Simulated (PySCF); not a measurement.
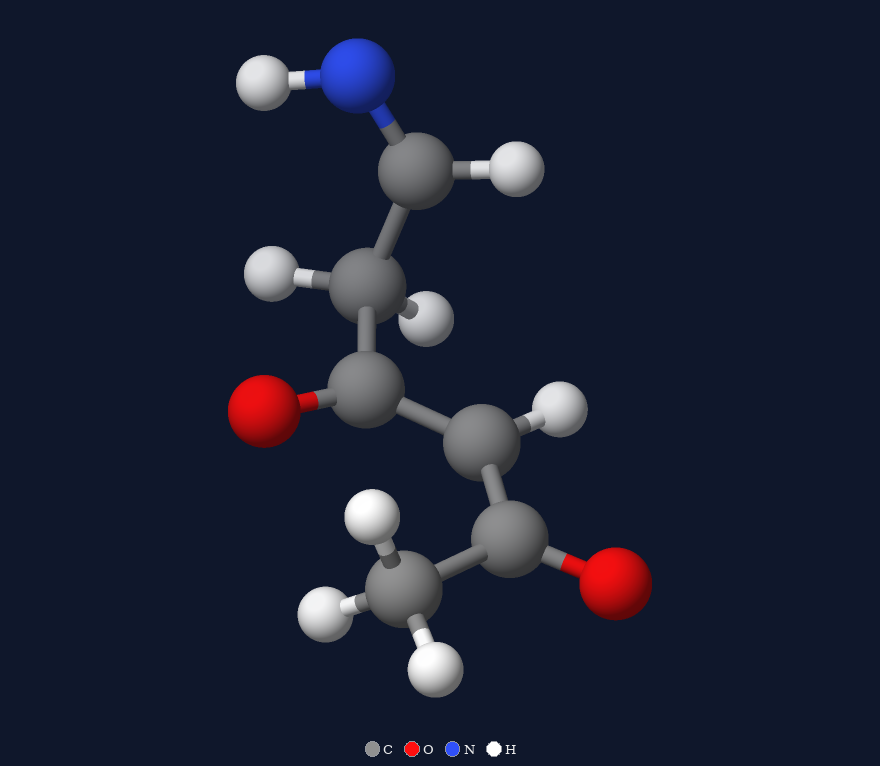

The picture shows a molecular structure as a ball-and-stick model.

Charge −1, singlet. Computed geometry: GFN2-xTB optimisation. No frequency run is at hand to confirm it as a minimum.

Question: Count the atoms of each element.

Answer: C6H8NO2(-), 17 atoms: 6 carbon, 8 hydrogen, 1 nitrogen and 2 oxygen.

Question: Count the bonded pairs by element.

Answer: 7 C–H, 5 C–C, 2 C–O, 1 N–H, 1 C–N.

Question: Name functional groups in it.

Answer: Among them: ketone, alkene, imine.

Question: Does it have rings?

Answer: It has no ring.

The parts below concern this one geometry. Atoms keep their numbers from picture to picture.

**Symmetry**

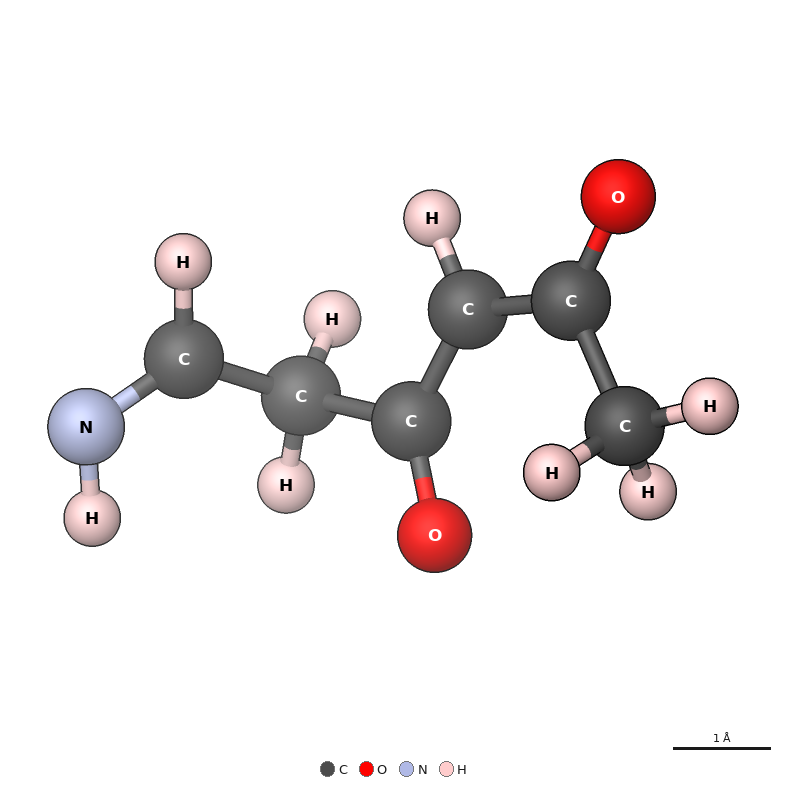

Atoms fade into the background with distance from the viewer. No frequency run is at hand to confirm it as a minimum. Masses are those of the most abundant isotopes; constants are for the rigid equilibrium geometry.

Question: What kind of rotor is it, and what are its rotational constants in cm⁻¹?

Answer: An asymmetric top (C1): A = 0.112, B = 0.0282, C = 0.0251 cm⁻¹. Ray's parameter κ is −0.93, close to the prolate limit.

**NMR shielding**

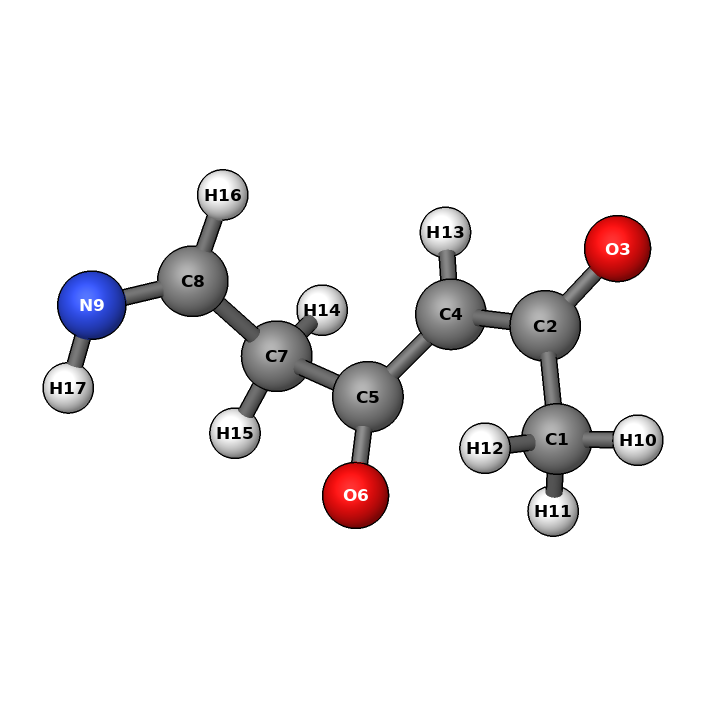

No frequency run is at hand to confirm it as a minimum. Method: GIAO PBE0/pcSseg-1 NMR shielding, non-relativistic, gas phase (PySCF 2.14.0). Principal shieldings σ11 ≤ σ22 ≤ σ33, span Ω = σ33 − σ11, skew κ = 3(σiso − σ22)/Ω.

Give the shielding tensors of the N atoms.

```
atom     σ11    σ22    σ33   σiso      Ω      κ
  N9  −346.2  −51.4  213.2  −61.5  559.4  −0.05
```

Shieldings and span in ppm.

**Electronic properties**

No frequency run is at hand to confirm it as a minimum. Method: PBE0/def2-SVPD, gas phase (PySCF 2.14.0).

Question: What is the HOMO energy (Kohn–Sham orbital)?

Answer: −1.62 eV.

Question: Estimate the mean static polarisability.

Answer: 103.7 bohr³.

**Bond orders**

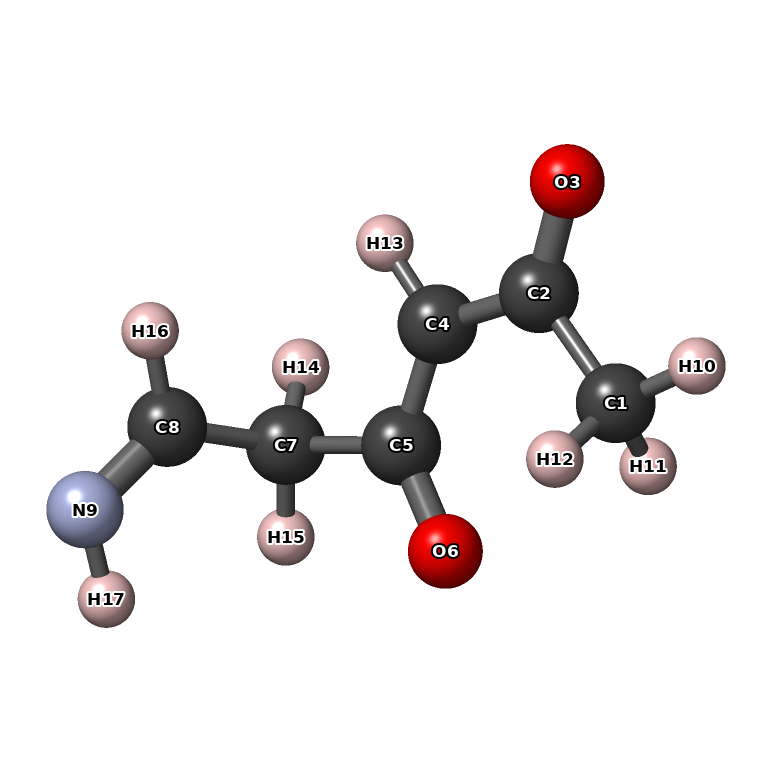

The thickness of each stick grows with its Mayer bond order. No frequency run is at hand to confirm it as a minimum. Method: PBE0/pcSseg-1 (PySCF 2.14.0).

Question: Which bond between heavy atoms has the highest Mayer bond order?

Answer: C8–N9, 2.01, at a length of 1.266 Å.

List the Mayer bond orders of C1–C2, C2–O3, C2–C4, C4–C5, C5–O6, C5–C7, C7–C8, C8–N9 (bonds between heavy atoms, one of each equivalent set).

```tsv
bond	Mayer order	length (Å)
C1–C2	1.02	1.522
C2–O3	1.83	1.242
C2–C4	1.27	1.412
C4–C5	1.24	1.389
C5–O6	1.80	1.237
C5–C7	0.92	1.581
C7–C8	1.04	1.475
C8–N9	2.01	1.266
```

**Quadrupole coupling**

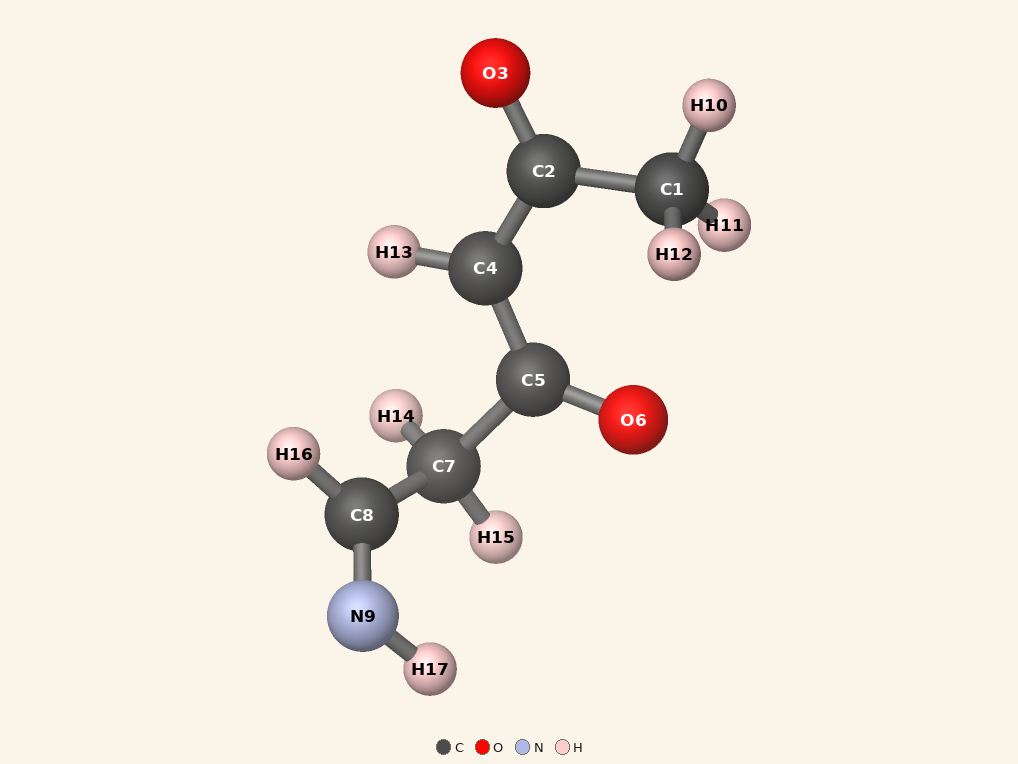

No frequency run is at hand to confirm it as a minimum. Electric field gradients from the ground-state density, PBE0/pcSseg-1 (PySCF 2.14.0), non-relativistic apart from any core potentials.

Give the largest field-gradient component, the quadrupole coupling constant and the asymmetry for 17O at O3 (Q = −25.6 mb), 17O at O6 (Q = −25.6 mb), 14N at N9 (Q = 20.44 mb).

```json
{"atom": "O3", "V_zz (a.u.)": "−1.752", "e²qQ/h (MHz)": "10.54", "η": "0.05"}
{"atom": "O6", "V_zz (a.u.)": "−1.512", "e²qQ/h (MHz)": "9.10", "η": "0.27"}
{"atom": "N9", "V_zz (a.u.)": "−0.958", "e²qQ/h (MHz)": "−4.60", "η": "0.20"}
```

Wall-clock times with 17 atoms in the input: PBE0/pcSseg-1 NMR shielding, 31 s; TDDFT PBE0/def2-SVPD, 47 s. They ran on one thread of Arm Neoverse V1. The times give a sense of scale, and aren't a controlled comparison. The hosts were shared, so the times are rough.
